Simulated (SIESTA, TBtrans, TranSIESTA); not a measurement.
# Green-function transport: two Nb(110) faces with their outer planes 2.6 Å apart, first of a series, part 4 of 4

Aim: the trend of the conductance over a series that starts from two Nb(110) faces with their outer planes 2.6 Å apart. The current runs along the third cell vector; the first and last atoms are layers of the leads.

SIESTA 5.4.2, TranSIESTA 5.4.2 and TBtrans 5.4.2; PBE, numerical atomic orbitals (DZP), PseudoDojo norm-conserving files converted to PSML; Green functions with half-infinite leads (the session's first sound run).

So far, transmission at the Fermi level: step 4 (transmission at zero bias, case gap 2.6 Å) 1.51; step 6 (another cell, case gap 3.1 Å) 0.946; step 8 (another cell, case gap 3.6 Å) 0.678; step 10 (another cell, case gap 4.1 Å) 0.500.

## 11. Self-consistent junction, 0 V, case gap 4.6 Å

This step: PBE, numerical atomic orbitals (DZP), PseudoDojo norm-conserving files converted to PSML; open system by non-equilibrium Green functions (TranSIESTA 5.4.2).

Changed here: gap 4.6 Å.

Input file DEV.fdf:

```
SystemLabel DEV
NumberOfAtoms 12
NumberOfSpecies 1
%block ChemicalSpeciesLabel
  1 41 Nb
%endblock ChemicalSpeciesLabel
LatticeConstant 1.0 Ang
%block LatticeVectors
  3.320000 0.000000 0.000000
  1.660000 2.347595 0.000000
  0.000000 0.000000 30.423540
%endblock LatticeVectors
AtomicCoordinatesFormat Ang
%block AtomicCoordinatesAndAtomicSpecies
  0.000000 0.000000 1.173797 1
  1.660000 0.000000 3.521392 1
  0.000000 0.000000 5.868986 1
  1.660000 0.000000 8.216581 1
  0.000000 0.000000 10.564175 1
  1.660000 0.000000 12.911770 1
  0.000000 0.000000 17.511770 1
  1.660000 0.000000 19.859364 1
  0.000000 0.000000 22.206959 1
  1.660000 0.000000 24.554553 1
  0.000000 0.000000 26.902148 1
  1.660000 0.000000 29.249742 1
%endblock AtomicCoordinatesAndAtomicSpecies
XC.Functional GGA
XC.Authors PBE
PAO.BasisSize DZP
PAO.EnergyShift 0.01 Ry
PAO.SplitNorm 0.15
Mesh.Cutoff 300 Ry
ElectronicTemperature 300 K
Spin non-polarized
MaxSCFIterations 200
SCF.MustConverge true
SCF.DM.Tolerance 0.002
SCF.H.Tolerance 0.03 eV
TS.SCF.DM.Tolerance 0.0001
TS.SCF.H.Tolerance 2.205e-04 Ry
SCF.Mixer.Method Pulay
SCF.Mixer.Weight 0.05
SCF.Mixer.History 10
WriteMullikenPop 1
%block kgrid.MonkhorstPack
  8 0 0 0.0
  0 10 0 0.0
  0 0 2 0.0
%endblock kgrid.MonkhorstPack
%block TS.Elecs
  Left
  Right
%endblock TS.Elecs
%block TS.Elec.Left
  HS ELEC.TSHS
  DM-init bulk
  chemical-potential Left
  semi-inf-direction -A3
  electrode-position 1
  bulk true
  Eta 0.0001 eV
  Out-of-core true
  tbt.Out-of-core false
%endblock TS.Elec.Left
%block TS.Elec.Right
  HS ELEC.TSHS
  DM-init bulk
  chemical-potential Right
  semi-inf-direction +A3
  electrode-position end -1
  bulk true
  Eta 0.0001 eV
  Out-of-core true
  tbt.Out-of-core false
%endblock TS.Elec.Right
%block TS.ChemPots
  Left
  Right
%endblock TS.ChemPots
%block TS.ChemPot.Left
  mu V/2
  contour.eq
    begin
      C-Left
      T-Left
    end
%endblock TS.ChemPot.Left
%block TS.Contour.C-Left
  part circle
  from -80.0 eV + V/2 to -10 kT + V/2
  points 40
  method g-legendre
%endblock TS.Contour.C-Left
%block TS.Contour.T-Left
  part tail
  from prev to inf
  points 10
  method g-fermi
%endblock TS.Contour.T-Left
%block TS.ChemPot.Right
  mu -V/2
  contour.eq
    begin
      C-Right
      T-Right
    end
%endblock TS.ChemPot.Right
%block TS.Contour.C-Right
  part circle
  from -80.0 eV - V/2 to -10 kT - V/2
  points 40
  method g-legendre
%endblock TS.Contour.C-Right
%block TS.Contour.T-Right
  part tail
  from prev to inf
  points 10
  method g-fermi
%endblock TS.Contour.T-Right
TS.Elecs.Neglect.Principal true
TS.Contours.Eq.Pole 2.5 eV
%block TS.Contours.nEq
  neq
%endblock TS.Contours.nEq
%block TS.Contour.nEq.neq
  part line
  from -|V|/2 - 5 kT to |V|/2 + 5 kT
  delta 0.02 eV
  method mid-rule
%endblock TS.Contour.nEq.neq
Diag.ParallelOverK true
SaveElectrostaticPotential true
DM.UseSaveDM true
SolutionMethod transiesta
TS.Voltage 0 eV
TS.SCF.dQ.Converge false
TS.Contours.nEq.Eta 0.005 eV
```

On the command line:

```
$ OMP_NUM_THREADS=1 mpirun -n 4 siesta DEV.fdf > s4.scf0.out
```

Log:

```text
[...]
initatomlists: Number of atoms, orbitals, and projectors:     12   228   216
siesta: k-grid: Number of k-points = 93
ts: Voltage                                         =    0.0000 Volts
Attempting to read DM, EDM from TSDE file... Failed...
Attempting to read DM from file... Failed...
InitMesh: MESH = 30 x 30 x 320 = 288000
[...]
iscf     Eharris(eV)        E_KS(eV)     FreeEng(eV)     dDmax    Ef(eV) dHmax(eV)
[...]
ts-scf:   16   -25924.034631   -25924.018259   -25924.018259  0.000187 -5.267996  0.009276
[...]
ts-scf:   18   -25924.014363   -25924.015525   -25924.015525  0.000010 -5.267996  0.003809
ts-q:    51.008    51.019     0.986    51.019     0.986 -0.385E-03
ts-scf:   19   -25924.010878   -25924.013272   -25924.013272  0.000020 -5.267996  0.000779
[...]
SCF Convergence by DM+H criterion
max |DM_out - DM_in|         :     0.0000204246
max |H_out - H_in|      (eV) :     0.0007791027
     Q(TS) - Q(dev)          :    -0.0003848939
SCF cycle converged after 19 iterations
Total charge                  [Q]  :    155.99962
Excess charge                [dQ]  : -3.84894E-04
siesta:         Total =  -20327.899522
siesta:         Fermi =      -5.267996
Job completed
```

Run time: 2.6 min. Hardware: 4 MPI ranks of Arm Neoverse V1, shared host; peak memory 0.97 GiB.

The potential energy less E_F, planar mean oscillates, so the rows of the table below give means over windows of 2.38 Å about each position, cut where the curve ends. Its maxima inside the range that stand out by 2 % of the span (Å: eV): 2.4: -0.965, 4.7: -0.978, 7.0: -0.953, 9.4: -0.943, 11.7: -0.984, 15.2: 4.32, 18.7: -0.984, 21.0: -0.943, 23.4: -0.953, 25.8: -0.978, 28.1: -1.04. Its minima: 1.1: -34.9, 3.5: -35.0, 5.9: -34.9, 8.2: -34.8, 10.6: -35.0, 12.8: -34.5, 17.5: -35.3, 19.9: -35.0, 22.2: -34.8, 24.5: -34.9, 26.9: -35.0, 29.3: -34.9.

Electrostatic, planar mean. The potential energy less E_F, planar mean by z; means over each step:

```csv
z (Å),"potential energy less E_F, planar mean (eV)"
1.19,-14.0
3.57,-14.0
5.95,-14.0
8.33,-14.0
10.71,-14.1
13.09,-14.0
15.47,2.72
17.85,-14.3
20.23,-14.1
22.61,-14.1
24.99,-14.1
27.37,-14.1
29.75,-18.0
```

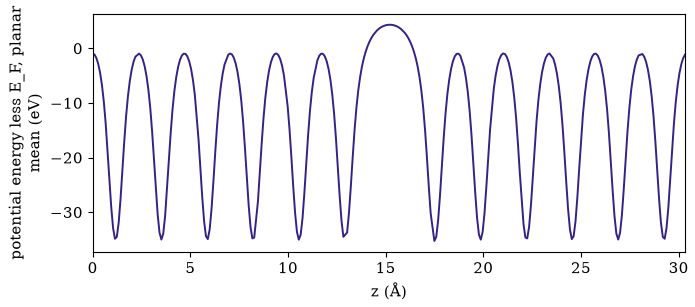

Potential energy less E_F, planar mean, plotted against z.

The open region is not held to a fixed charge; it ends 3.8e-4 electron under neutrality, which is small.

## 12. T(E) at 0 V, case gap 4.6 Å

This step: PBE, numerical atomic orbitals (DZP), PseudoDojo norm-conserving files converted to PSML; open system by non-equilibrium Green functions (TBtrans 5.4.2).

Input file TBT.fdf:

```
TS.Voltage 0 eV
%block TBT.k
  16 0 0 0.0
  0 18 0 0.0
  0 0 1 0.0
%endblock TBT.k
%block TBT.Contour.line
  from -1.02 eV to 1.02 eV
  delta 0.04 eV
  method mid-rule
%endblock TBT.Contour.line
TBT.T.Bulk true
TBT.DOS.Gf true
TBT.T.Eig 0
TBT.Elecs.Eta 0.0001 eV
%include DEV.fdf
```

On the command line:

```
$ OMP_NUM_THREADS=1 mpirun -n 4 tbtrans TBT.fdf > s4.tbt0.out
```

Log:

```text
[set-up: chosen lines alone; mixer, timer, moment and ruler lines and repeats of a warning are left out throughout]
                           *  WELCOME TO TBtrans  *
reinit: Reading from file TBT.fdf
reinit: System Label: DEV
tbt: Number of transport k-points = 146
tbt: Electronic temperature (reference)             =  300.0000 K
tbt: No applied bias
tbt:           >> Electrodes <<
tbt: >> Left
tbt:   Chemical shift                               =    0.000000 eV
tbt:   Electronic temperature                       =  300.000000 K
[...]
tbt:   Chemical shift                               =    0.000000 eV
tbt:   Electronic temperature                       =  300.000000 K
tbt:   Electrode self-energy imaginary Eta          =  0.1000E-03 eV
ts:              >> TBtrans contour <<
 Left principal cell is perfect!
 Right principal cell is perfect!
Region (4): [A]-device
  [ 5 -- 8 ]
  [ 1 -- 4 ]
  [ 5 -- 7 ]
  [ 9 -- 12 ]
  [ 6 -- 8 ]
Region (3): [TRI] device region
tbt: [memory] sum of electrode and sparse: 7.485 MB
tbt: Estimated file size of DEV.TBT.nc: 6.571 MB
[...]
Currents (ensure entire Fermi function window):
Left -> Right, V [V] / I [A]:  0.00000     V /  0.00000     A
Left -> Right, V [V] / P [W]:  0.00000     V /  0.00000     W
```

Elapsed: 88 s, on 4 MPI ranks; peak memory 0.2 GiB.

One spin. Table of transmission by energy, zero at the Fermi level:

```csv
energy (eV),transmission
-1.000,0.221
-0.920,0.216
-0.800,0.204
-0.720,0.227
-0.600,0.266
-0.520,0.266
-0.400,0.283
-0.320,0.345
-0.200,0.398
-0.160,0.431
-0.120,0.414
0.000,0.349
0.120,0.347
0.200,0.311
0.320,0.298
0.400,0.254
0.480,0.212
0.600,0.182
0.720,0.151
0.800,0.133
0.880,0.149
1.000,0.166
```

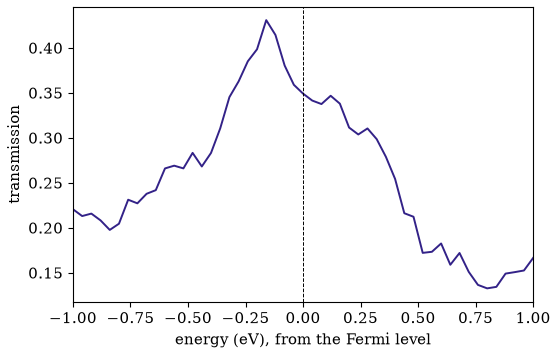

Transmission against energy.

The conductance is 0.352 G0, 0.23 times that of the case gap 2.6 Å. Per area that is a resistance of 0.00286 Ω µm², or 2.32 fΩ m² once the contact resistance of the lead's 1.896 channels (thermal mean) is taken off.

## 13. The junction at zero bias, case gap 5.2 Å

This step: PBE, numerical atomic orbitals (DZP), PseudoDojo norm-conserving files converted to PSML; open system by non-equilibrium Green functions (TranSIESTA 5.4.2).

Changed here: gap 5.2 Å.

Edit DEV.fdf of step 11 so:

```diff
@@ -10,3 +10,3 @@
   1.660000 2.347595 0.000000
-  0.000000 0.000000 30.423540
+  0.000000 0.000000 31.023540
 %endblock LatticeVectors
@@ -20,8 +20,8 @@
   1.660000 0.000000 12.911770 1
-  0.000000 0.000000 17.511770 1
-  1.660000 0.000000 19.859364 1
-  0.000000 0.000000 22.206959 1
-  1.660000 0.000000 24.554553 1
-  0.000000 0.000000 26.902148 1
-  1.660000 0.000000 29.249742 1
+  0.000000 0.000000 18.111770 1
+  1.660000 0.000000 20.459364 1
+  0.000000 0.000000 22.806959 1
+  1.660000 0.000000 25.154553 1
+  0.000000 0.000000 27.502148 1
+  1.660000 0.000000 29.849742 1
 %endblock AtomicCoordinatesAndAtomicSpecies
```

On the command line:

```
$ OMP_NUM_THREADS=1 mpirun -n 4 siesta DEV.fdf > s5.scf0.out
```

Log:

```text
[...]
initatomlists: Number of atoms, orbitals, and projectors:     12   228   216
siesta: k-grid: Number of k-points = 93
ts: Voltage                                         =    0.0000 Volts
Attempting to read DM, EDM from TSDE file... Failed...
Attempting to read DM from file... Failed...
InitMesh: MESH = 30 x 30 x 324 = 291600
[...]
iscf     Eharris(eV)        E_KS(eV)     FreeEng(eV)     dDmax    Ef(eV) dHmax(eV)
[...]
ts-scf:   57   -25923.866076   -25923.853661   -25923.853661  0.000315 -5.265849  0.007644
[...]
ts-scf:   59   -25923.833187   -25923.841499   -25923.841499  0.000190 -5.265849  0.006033
ts-q:    51.013    51.019     0.984    51.019     0.984 -0.316E-03
ts-scf:   60   -25923.839954   -25923.840742   -25923.840742  0.000082 -5.265849  0.002152
[...]
SCF Convergence by DM+H criterion
max |DM_out - DM_in|         :     0.0000819861
max |H_out - H_in|      (eV) :     0.0021516394
     Q(TS) - Q(dev)          :    -0.0003159244
SCF cycle converged after 60 iterations
Total charge                  [Q]  :    155.99968
Excess charge                [dQ]  : -3.15924E-04
siesta:         Total =  -20327.726991
siesta:         Fermi =      -5.265849
Job completed
```

Elapsed: 4.8 min, on 4 MPI ranks; peak memory 0.97 GiB.

The potential energy less E_F, planar mean oscillates, so the rows of the table below give means over windows of 2.39 Å about each position, cut where the curve ends. Its maxima inside the range that stand out by 2 % of the span (Å: eV): 2.4: -0.996, 4.7: -0.950, 7.0: -1.02, 9.4: -0.933, 11.8: -0.977, 15.5: 4.41, 19.2: -0.977, 21.6: -0.932, 23.9: -0.994, 26.3: -0.950, 28.6: -0.996. Its minima: 1.1: -34.9, 3.5: -35.0, 5.9: -34.4, 8.2: -35.0, 10.5: -34.9, 12.9: -35.3, 18.1: -35.3, 20.5: -34.9, 22.8: -35.0, 25.2: -34.9, 27.5: -35.0, 29.9: -34.9.

Electrostatic, planar mean. Potential energy less E_F, planar mean against z; means over each step:

```csv
z (Å),"potential energy less E_F, planar mean (eV)"
1.20,-14.0
3.58,-14.0
5.97,-13.9
8.36,-13.9
10.75,-14.0
13.14,-13.9
15.53,3.75
17.92,-13.9
20.31,-14.0
22.70,-13.9
25.09,-13.9
27.48,-13.9
29.87,-14.8
```

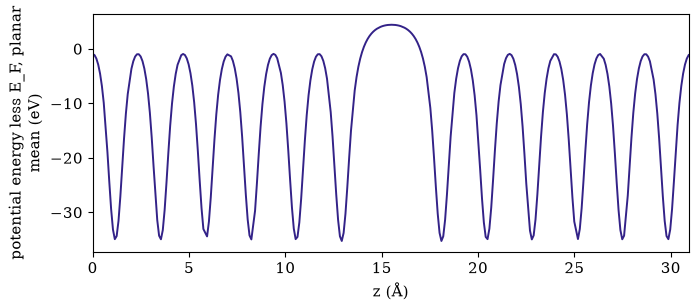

Potential energy less E_F, planar mean against z.

The open region is not held to a fixed charge; it ends 3.2e-4 electron under neutrality, which is small.

## 14. Transmission at zero bias, case gap 5.2 Å

This step: PBE, numerical atomic orbitals (DZP), PseudoDojo norm-conserving files converted to PSML; open system by non-equilibrium Green functions (TBtrans 5.4.2).

TBT.fdf is that of step 12.

On the command line:

```
$ OMP_NUM_THREADS=1 mpirun -n 4 tbtrans TBT.fdf > s5.tbt0.out
```

Log:

```text
[set-up: chosen lines alone; mixer, timer, moment and ruler lines and repeats of a warning are left out throughout]
                           *  WELCOME TO TBtrans  *
reinit: Reading from file TBT.fdf
reinit: System Label: DEV
tbt: Number of transport k-points = 146
tbt: Electronic temperature (reference)             =  300.0000 K
tbt: No applied bias
tbt:           >> Electrodes <<
tbt: >> Left
tbt:   Chemical shift                               =    0.000000 eV
tbt:   Electronic temperature                       =  300.000000 K
[...]
tbt:   Chemical shift                               =    0.000000 eV
tbt:   Electronic temperature                       =  300.000000 K
tbt:   Electrode self-energy imaginary Eta          =  0.1000E-03 eV
ts:              >> TBtrans contour <<
 Left principal cell is perfect!
 Right principal cell is perfect!
Region (4): [A]-device
  [ 5 -- 8 ]
  [ 1 -- 4 ]
  [ 5 -- 6 ]
  [ 9 -- 12 ]
  [ 7 -- 8 ]
Region (3): [TRI] device region
tbt: [memory] sum of electrode and sparse: 7.422 MB
tbt: Estimated file size of DEV.TBT.nc: 6.571 MB
[...]
Currents (ensure entire Fermi function window):
Left -> Right, V [V] / I [A]:  0.00000     V /  0.00000     A
Left -> Right, V [V] / P [W]:  0.00000     V /  0.00000     W
```

It took 87 s on 4 MPI ranks; peak memory 0.21 GiB.

One spin. Table of transmission by energy, zero at the Fermi level:

```csv
energy (eV),transmission
-1.000,0.111
-0.840,0.137
-0.680,0.154
-0.520,0.204
-0.480,0.241
-0.400,0.217
-0.240,0.295
-0.200,0.313
-0.080,0.267
0.000,0.241
0.080,0.219
0.240,0.225
0.400,0.174
0.520,0.128
0.680,0.108
0.840,0.0941
1.000,0.113
```

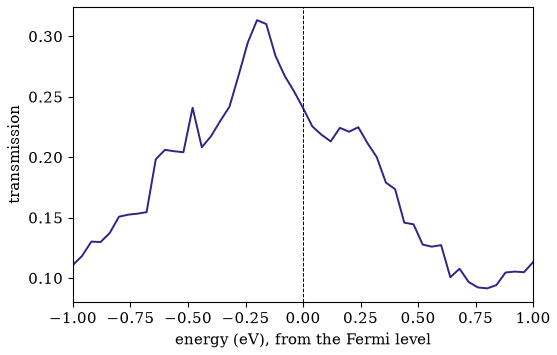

Transmission against energy.

The conductance is 0.241 G0, 0.16 times that of the case gap 2.6 Å. The thermopower is positive, since T(E) falls through the Fermi level. Per area that is a resistance of 0.00417 Ω µm², or 3.64 fΩ m² once the contact resistance of the lead's 1.896 channels (thermal mean) is taken off.

## 15. Side by side

The runs compared:

```csv
case,conductance (G₀)
gap 2.6 Å,1.516
gap 3.1 Å,0.9489
gap 3.6 Å,0.6760
gap 4.1 Å,0.4983
gap 4.6 Å,0.3523
gap 5.2 Å,0.2412
```

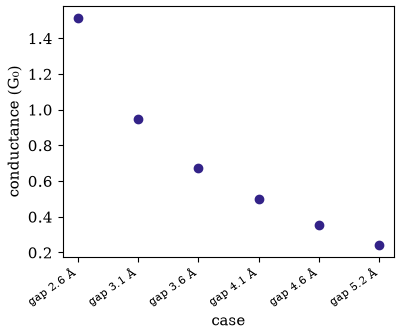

The series as plots.

The runs together. The transmission by energy, zero at the Fermi level:

```csv
energy (eV),gap 2.6 Å,gap 3.1 Å,gap 3.6 Å,gap 4.1 Å,gap 4.6 Å,gap 5.2 Å
-1.000,1.01,0.571,0.390,0.290,0.221,0.111
-0.800,1.02,0.566,0.366,0.274,0.204,0.151
-0.600,1.06,0.626,0.406,0.327,0.266,0.206
-0.400,1.27,0.701,0.467,0.355,0.283,0.217
-0.200,1.77,1.01,0.687,0.508,0.398,0.313
-0.160,1.75,1.03,0.703,0.519,0.431,0.310
-0.120,1.73,1.03,0.714,0.517,0.414,0.284
0.000,1.51,0.946,0.678,0.500,0.349,0.241
0.200,1.25,0.863,0.626,0.447,0.311,0.221
0.400,1.05,0.745,0.539,0.366,0.254,0.174
0.600,0.885,0.642,0.415,0.260,0.182,0.127
0.800,0.781,0.536,0.352,0.220,0.133,0.0914
1.000,0.768,0.519,0.325,0.224,0.166,0.113
```

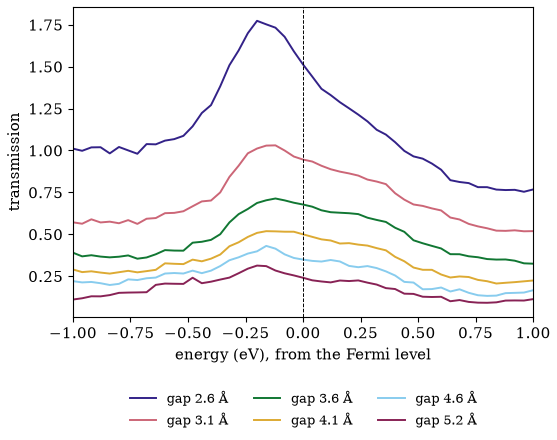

Transmission against energy.

## 16. Trend over the series

This step: conductance over a series of junctions (SIESTA post-processed).

The members are gathered to read the trend.

The conductance by gap:

```csv
gap (Å),"conductance (G0 = 2e²/h, a cell)"
2.60,1.52
3.10,0.949
3.60,0.676
4.10,0.498
4.60,0.352
5.20,0.241
```

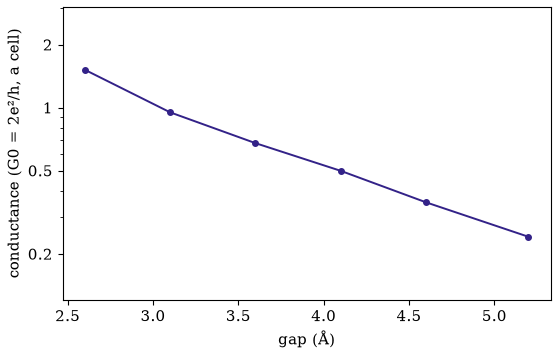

Conductance, plotted against gap.

## 17. Results

| Property | Result |
| --- | --- |
| conductance, gap 2.6 Å | 1.52 G₀ |
| conductance, gap 5.2 Å | 0.241 G₀ |

The conductance goes from 1.52 to 0.241 G0 as the gap goes from 2.6 to 5.2 Å, falling at every step. At the widest gap some transverse wave vectors still pass with T up to 1.00, so this is not plain tunnelling and no barrier height is read from it. In the case gap 2.6 Å the junction passes 80 % of what the lead's channels allow. The geometry stands as built, unrelaxed; at zero bias the first case bears forces up to 0.63 eV/Å on atoms away from the electrode layers. The transverse mesh and the energy step were not refined, so the conductance is not shown to be converged. TranSIESTA warns that the electrodes have fewer than the 20 k-points along the current that it recommends. Of the session's 19 records, 5 are not shown: repeated electrode runs and relaxations, cycles of the same form as earlier ones, some side tests of settings, or summaries that rest on unsound runs.

[Logs are printed without paths, hosts, clocks, repeated set-up lines and the standing remarks that a program may print on its own settings, such as how far it seeks lower states.]

[Hosts, paths, dates, database ids (printed as entryN), source tags and the programs' standing remarks are cut or masked in the printed files.]

[The hand estimate by Mott's formula is printed only where it lies within 25 % of the full integral.]
